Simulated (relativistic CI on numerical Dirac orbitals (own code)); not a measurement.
```
atom Fe  Z=26  charge=6  electrons=20
nucleus A=56  rms_radius_fm=3.7377
hamiltonian dirac-coulomb  breit=on  qed=on  c_scale=1
orbitals kli  potential=per-configuration
slater_scale 0.8
correlation none
mixing on
configurations
  [Ar] 3d2
  [Ne] 3s2 3p5 3d3
end
absorption M2,3 T=10 lorentz=1.2 gauss=0.3
crystal_field D3d 10Dq=23750 Dsigma=340 Dtau=-110
```

Multiplet model: relativistic Dirac–Coulomb–Breit theory, one configuration a step, Slater integrals scaled by 0.8, 10 K, Voigt broadening (Lorentzian 1.2 eV, Gaussian 0.3 eV full widths), computed with a radial Dirac CI code.

The M₂,₃ X-ray absorption spectrum that results:

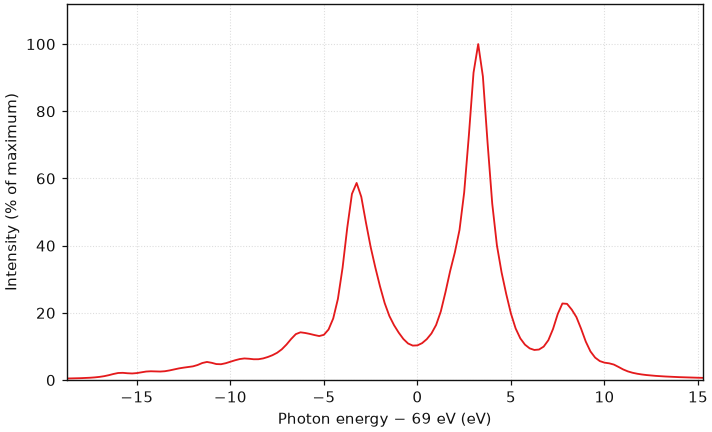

The main maxima lie at 62.8 eV (14), 65.7 eV (59), 72.2 eV (100) and 76.9 eV (23), heights in % of the largest; the centroid is at 69.4 eV. The ground state has S = 1.00.

Caveat: free-ion energies, so absolute edge positions are off by a few eV from solids; core and valence shell share one n, so the strongest features autoionise and are far broader and can lie several eV off in experiment.
